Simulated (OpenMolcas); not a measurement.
## Run report: CH$_{5}$OSn, excited-state calculation (part 1 of 4)

- system: CH$_{5}$OSn, multiplicity 2
- method: CASPT2/ANO-RCC-VDZ, DKH2 (OpenMolcas 26.06)

The geometry comes from this level: GFN2-xTB.

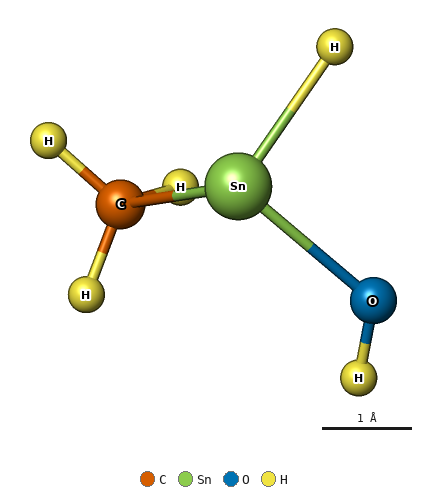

Figure 1. The input geometry (ball-and-stick view, seen at a tilt). Sticks mark near contacts. Bond lengths as drawn: C–H 1.08 to 1.09 Å, C–Sn 2.35 Å, H–O 0.95 Å, H–Sn 1.91 Å and O–Sn 2.04 Å.

### Results in brief

- outcome: converged
- total energy: −6288.385643 hartree
- CASSCF energy: −6288.128439 hartree
- basis functions: 59
- hardware: 1 thread of AMD EPYC (Zen 3), 176 GiB of memory available, shared host
- wall time: 15 s
- peak memory: 0.41 GiB

### Remarks

Settings chosen away from the usual ones: roots set to 3 (from default).

### Input
```
&GATEWAY
 Coord
 8
 bohr
 C     -1.65460640     1.82383137    -0.13502093
 Sn     2.39685303     0.13184619     0.50072073
 O      1.54490780    -3.60489825     0.92734530
 H     -1.53984333     3.80458561    -0.62844732
 H     -2.73622894     1.56134842     1.58702979
 H     -2.45106927     0.73096496    -1.67229424
 H      4.24234066    -0.29186820    -2.56859134
 H      0.19766535    -4.15579121     1.98923910
 Basis = ANO-RCC-VDZ
 Group = NoSym

&SEWARD

&RASSCF
 FileOrb = $CurrDir/step2.RasOrb
 Spin = 2
 Nactel = 5 0 0
 Inactive = 32
 Ras2 = 5
 CIRoot = 3 3 1
 OrbListing = Nothing

&CASPT2
 XMultistate = all
 IPEA = 0
 Imaginary = 0.2
```

Command:
```bash
export MOLCAS_MEM=1860
pymolcas step17.inp > step17.log
```

### What the program printed
```
--- Start Module: gateway ---

                                              &GATEWAY

                       available to each process: 1.9 GB of memory, 1 thread

++    Symmetry information:
      ---------------------

                    Character Table for C1

                             E
                    a        1  x, y, xy, Rz, z, xz, Ry, yz, Rx, I
--

++    Basis set information:
      ----------------------

      Basis set label: C.ANO-RCC...3S2P.

      Electronic valence basis set:
      ------------------
      Associated Effective Charge   6.000000 au
      Associated Actual Charge      6.000000 au
      Nuclear Model: Point charge

      Shell  nPrim  nBasis  Cartesian Spherical Contaminant
         s      14       3        X
         p       9       2        X

      Basis set label: SN.ANO-RCC...6S5P2D.

      Electronic valence basis set:
      ------------------
      Associated Effective Charge  50.000000 au
      Associated Actual Charge     50.000000 au
      Nuclear Model: Point charge

      Shell  nPrim  nBasis  Cartesian Spherical Contaminant
         s      22       6        X
         p      19       5        X
         d      13       2                 X

      Basis set label: O.ANO-RCC...3S2P.

      Electronic valence basis set:
      ------------------
      Associated Effective Charge   8.000000 au
      Associated Actual Charge      8.000000 au
      Nuclear Model: Point charge

      Shell  nPrim  nBasis  Cartesian Spherical Contaminant
         s      14       3        X
         p       9       2        X

      Basis set label: H.ANO-RCC...2S.

      Electronic valence basis set:
      ------------------
      Associated Effective Charge   1.000000 au
      Associated Actual Charge      1.000000 au
      Nuclear Model: Point charge

      Shell  nPrim  nBasis  Cartesian Spherical Contaminant
         s       8       2        X
--

++    Molecular structure info:
      -------------------------

                    ************************************************
                    **** Cartesian Coordinates / bohr, angstrom ****
                    ************************************************

     Center  Label                x              y              z                     x              y              z
        1      C1              -1.654606       1.823831      -0.135021             -0.875580       0.965130      -0.071450
        2      SN2              2.396853       0.131846       0.500721              1.268360       0.069770       0.264970
        3      O3               1.544908      -3.604898       0.927345              0.817530      -1.907630       0.490730
        4      H4              -1.539843       3.804586      -0.628447             -0.814850       2.013300      -0.332560
        5      H5              -2.736229       1.561348       1.587030             -1.447950       0.826230       0.839820
        6      H6              -2.451069       0.730965      -1.672294             -1.297050       0.386810      -0.884940
        7      H7               4.242341      -0.291868      -2.568591              2.244950      -0.154450      -1.359240
        8      H8               0.197665      -4.155791       1.989239              0.104600      -2.199150       1.052660

                    ***************************************
                    *    InterNuclear Distances / bohr    *
                    ***************************************

               1 C1            2 SN2           3 O3            4 H4            5 H5            6 H6
    1 C1       0.000000
    2 SN2      4.436362        0.000000
    3 O3       6.390354        3.856304        0.000000
    4 H4       2.044512        5.501056        8.175367        0.000000
    5 H5       2.050430        5.438021        6.741915        3.372209        0.000000
    6 H6       2.047418        5.346334        6.444041        3.371512        3.375507        0.000000
    7 H7       6.721044        3.606388        5.520316        7.347023        8.330908        6.830174
    8 H8       6.610543        5.043406        1.801711        8.557968        6.438571        6.656050

               7 H7            8 H8
    7 H7       0.000000
    8 H8       7.215478        0.000000

                    *******************************************
                    *    InterNuclear Distances / angstrom    *
                    *******************************************

               1 C1            2 SN2           3 O3            4 H4            5 H5            6 H6
    1 C1       0.000000
    2 SN2      2.347621        0.000000
    3 O3       3.381629        2.040668        0.000000
    4 H4       1.081909        2.911033        4.326218        0.000000
    5 H5       1.085041        2.877677        3.567668        1.784496        0.000000
    6 H6       1.083447        2.829158        3.410040        1.784127        1.786241        0.000000
    7 H7       3.556623        1.908418        2.921225        3.887877        4.408527        3.614372
    8 H8       3.498149        2.668856        0.953425        4.528682        3.407145        3.522230

               7 H7            8 H8
    7 H7       0.000000
    8 H8       3.818266        0.000000

                    **************************************
                    *    Valence Bond Angles / degree    *
                    **************************************
                          Atom centers                 Phi
                      4 H4       1 C1       5 H5       110.87
                      4 H4       1 C1       6 H6       110.96
                      5 H5       1 C1       6 H6       110.92
--

            Nuclear Potential Energy            252.01543674 au

--- Stop Module: gateway /rc=_RC_ALL_IS_WELL_ ---

--- Start Module: seward ---

                                              &SEWARD

                       available to each process: 1.9 GB of memory, 1 thread

               SEWARD will generate:
                  Multipole Moment integrals up to order  2
                  Kinetic Energy integrals
                  Nuclear Attraction integrals (point charge)
                  One-Electron Hamiltonian integrals
                  Velocity integrals
                  Relativistic Douglas-Kroll-Hess integrals:
                    - Parametrization         : EXP
                    - DKH order of Hamiltonian: 2
                    - DKH order of Properties : 0
                         - multipole moment operators
                         - electric potential operators
                         - contact operators
                  Orbital angular momentum around (  1.8958  -0.1197   0.4704 )
                  Velocity quadrupole around (  1.8958  -0.1197   0.4704 )
                  Atomic mean-field integrals
                  Two-Electron Repulsion integrals

                   Integrals are discarded if absolute value <: 1.00E-14
                   Integral cutoff threshold is set to       <: 1.00E-16

            Nuclear Potential Energy            252.01543674 au

      Basis set specifications :
      Symmetry species         a
      Basis functions           59

--- Stop Module: seward /rc=_RC_ALL_IS_WELL_ ---
--- Module seward spent 7 seconds ---

--- Start Module: rasscf ---

                                              &RASSCF

                       available to each process: 1.9 GB of memory, 1 thread

      Header of the ONEINT file:
      --------------------------

      OrdInt status: non-squared

      Cartesian coordinates in angstrom:
      -----------------------------------------------------
      No.  Label        X            Y            Z
      -----------------------------------------------------
       1   C1        -0.87558000   0.96513000  -0.07145000
       2   SN2        1.26836000   0.06977000   0.26497000
       3   O3         0.81753000  -1.90763000   0.49073000
       4   H4        -0.81485000   2.01330000  -0.33256000
       5   H5        -1.44795000   0.82623000   0.83982000
       6   H6        -1.29705000   0.38681000  -0.88494000
       7   H7         2.24495000  -0.15445000  -1.35924000
       8   H8         0.10460000  -2.19915000   1.05266000
      -----------------------------------------------------
      Nuclear repulsion energy =  252.01543674

++    Wave function specifications:
      -----------------------------

      Number of closed shell electrons          64
      Number of electrons in active shells       5
      Max number of holes in RAS1 space          0
      Max nr of electrons in RAS3 space          0
      Number of inactive orbitals               32
      Number of active orbitals                  5
      Number of secondary orbitals              22
      Spin quantum number                      0.5
      State symmetry                             1
--

++    Orbital specifications:
      -----------------------

      Symmetry species                           1
                                                 a
      Frozen orbitals                            0
      Inactive orbitals                         32
      Active orbitals                            5
      RAS1 orbitals                              0
      RAS2 orbitals                              5
      RAS3 orbitals                              0
      Secondary orbitals                        22
      Deleted orbitals                           0
      Number of basis functions                 59
--

++    CI expansion specifications:
      ----------------------------

      Number of CSFs                            75
      Number of determinants                   100
      Number of root(s) required                 3
      Root chosen for geometry opt.              3
      CI roots used                              1     2     3
      weights                                0.333 0.333 0.333
      highest root included in the CI            3
      max. size of the explicit Hamiltonian     75
--

++    Optimization specifications:
      ----------------------------

      RASSCF algorithm: Conventional
      Maximum number of macro iterations       200
      Maximum number of SX iterations          100
      Threshold for RASSCF energy            1.000E-08
      Threshold for max MO rotation          1.000E-01
      Threshold for max BLB element          1.000E-04
      Level shift parameter                  5.000E-01
      Make Quasi-Newton update
--

      The MO-coefficients are taken from the file:
      step2.RasOrb
      Title: RASSCF average (pseudo-natural) orbitals

      Total molecular charge    0.00

      ************************************************************************************************************************
      *                                            Wave function control section                                             *
      ************************************************************************************************************************

                                         RASSCF iterations: Energy and convergence statistics
                                         ----------------------------------------------------

          iter iter root      energy       change     param      element    value   shift minimum  type update hh:mm:ss
 Nr of preliminary CI iterations:   1
      Total energies have been shifted. Add                -6000.00 au
        1   1   14    0  -288.02083039    0.00E+00  -6.98E-02   27  34 1  1.86E-02*  0.31   0.00    SX    NO    0:00:00
        2   1    7    0  -288.03002422   -9.19E-03*  4.12E-02   27  34 1  7.64E-03*  0.28   0.00    SX    NO    0:00:00
        3   1    8    0  -288.03233674   -2.31E-03*  2.63E-02   37  43 1 -4.15E-03*  0.28   0.00    SX    NO    0:00:00
        4   1    8    0  -288.03308848   -7.52E-04*  1.78E-02   37  43 1 -2.84E-03*  0.27   0.00    SX    NO    0:00:00
        5   1    8    0  -288.03338310   -2.95E-04*  2.44E-02   37  43 1 -2.01E-03*  0.27   2.50    LS   YES    0:00:00
        6   1    7    0  -288.03358353   -2.00E-04* -1.29E-02   35  39 1  1.20E-03*  0.26   1.32    QN   YES    0:00:00
        7   1    7    0  -288.03363637   -5.28E-05*  1.45E-02   35  39 1  1.06E-03*  0.26   1.65    QN   YES    0:00:00
        8   1    7    0  -288.03367406   -3.77E-05*  1.17E-02   35  39 1  5.85E-04*  0.25   1.52    QN   YES    0:00:00
        9   1    7    0  -288.03369476   -2.07E-05*  9.22E-03   31  37 1 -4.14E-04*  0.25   1.61    QN   YES    0:00:00
       10   1    7    0  -288.03370719   -1.24E-05* -8.24E-03   31  35 1 -3.42E-04*  0.25   1.54    QN   YES    0:00:00
       11   1    6    0  -288.03371399   -6.80E-06* -5.54E-03   31  35 1 -2.10E-04*  0.25   1.43    QN   YES    0:00:00
       12   1    6    0  -288.03371698   -2.99E-06*  2.18E-03   27  36 1  1.22E-04*  0.25   1.34    QN   YES    0:00:00
       13   1    6    0  -288.03371794   -9.57E-07*  6.90E-04   35  43 1  6.84E-05   0.25   1.31    QN   YES    0:00:00
       14   1    6    0  -288.03371825   -3.10E-07*  4.13E-04   35  43 1  5.44E-05   0.25   1.35    QN   YES    0:00:00
       15   1    5    0  -288.03371836   -1.18E-07*  2.26E-04   27  36 1 -2.87E-05   0.25   1.32    QN   YES    0:00:00
       16   1    5    0  -288.03371840   -3.35E-08*  1.13E-04   27  36 1 -1.57E-05   0.25   1.29    QN   YES    0:00:00
       17   1    4    0  -288.03371840   -5.85E-09   3.12E-05   28  57 1  6.96E-06   0.25   1.20    QN   YES    0:00:00
      Convergence after 17 iterations
       18   1    4    0  -288.03371840   -9.04E-10   3.12E-05   31  50 1  3.60E-06   0.25   1.20    QN   YES    0:00:00

      ************************************************************************************************************************
                                                      Wave function printout:
                       occupation of active orbitals, and spin coupling of open shells (u,d: Spin up or down)
      ************************************************************************************************************************

      Note: transformation to natural orbitals
      has been made, which may change the order of the CSFs.

      printout of CI-coefficients larger than  0.05 for root  1
      energy=   -6288.128439
      conf/sym  11111     Coeff  Weight
             1  22u00  -0.95039 0.90324
             3  u2200   0.14028 0.01968
             5  2200u   0.12793 0.01637
             9  u2d0u  -0.08631 0.00745
            11  2020u  -0.09537 0.00909
            12  ud2u0   0.07808 0.00610
            16  2uud0   0.05180 0.00268
            24  2u0ud   0.07850 0.00616
            30  20u20  -0.07704 0.00594
            33  20u02  -0.07282 0.00530
            35  ududu   0.05635 0.00318
            36  uduud   0.05057 0.00256

      printout of CI-coefficients larger than  0.05 for root  2
      energy=   -6288.020434
      conf/sym  11111     Coeff  Weight
             2  2u200   0.92089 0.84804
             3  u2200   0.08149 0.00664
             4  220u0  -0.13117 0.01720
             5  2200u   0.08418 0.00709
             7  2ud0u   0.18564 0.03446
             8  u2du0  -0.11622 0.01351
            10  202u0  -0.09145 0.00836
            13  ud20u   0.05901 0.00348
            17  2uu0d  -0.11800 0.01392
            18  u2ud0  -0.06134 0.00376
            21  uu20d   0.05597 0.00313
            22  2u020  -0.07327 0.00537
            25  2u002  -0.10506 0.01104
            32  20uud   0.09050 0.00819

      printout of CI-coefficients larger than  0.05 for root  3
      energy=   -6287.952282
      conf/sym  11111     Coeff  Weight
             1  22u00  -0.17362 0.03014
             2  2u200   0.10801 0.01167
             3  u2200  -0.58481 0.34200
             5  2200u  -0.66903 0.44760
             6  2udu0   0.26558 0.07053
            12  ud2u0  -0.05470 0.00299
            15  0220u   0.10489 0.01100
            16  2uud0   0.16916 0.02861
            17  2uu0d  -0.05688 0.00324
            23  2u0du   0.06919 0.00479
            29  u2002   0.08914 0.00795
            35  ududu  -0.09213 0.00849
            44  uudud  -0.06335 0.00401
            46  u0220   0.06299 0.00397
            54  2002u   0.08057 0.00649

      Natural orbitals and occupation numbers for root  1
      sym 1:   1.969479   1.932730   1.004928   0.039648   0.053216

      Natural orbitals and occupation numbers for root  2
      sym 1:   1.974953   1.034795   1.822549   0.059429   0.108274

      Natural orbitals and occupation numbers for root  3
      sym 1:   1.591611   1.849353   0.941151   0.143642   0.474243

      ************************************************************************************************************************
      *                                                    Final results                                                     *
      ************************************************************************************************************************

++    Final optimization conditions:
      ------------------------------

      Average CI energy                           -6288.03371840
      RASSCF energy for state  3                  -6287.95228197
      Super-CI energy                                -0.00000000
      RASSCF energy change                           -0.00000000
      Max change in MO coefficients              -3.285E-05
      Max non-diagonal density matrix element     3.123E-05
      Maximum BLB matrix element                  3.598E-06
      (orbital pair  31,  50 in symmetry   1)
      Norm of electronic gradient            4.908E-02
--

      Final state energy(ies):
      ------------------------

::    RASSCF root number  1 Total energy:  -6288.12843944
::    RASSCF root number  2 Total energy:  -6288.02043381
::    RASSCF root number  3 Total energy:  -6287.95228197
      Von Neumann Entropy (Root   1) =  0.81980
```
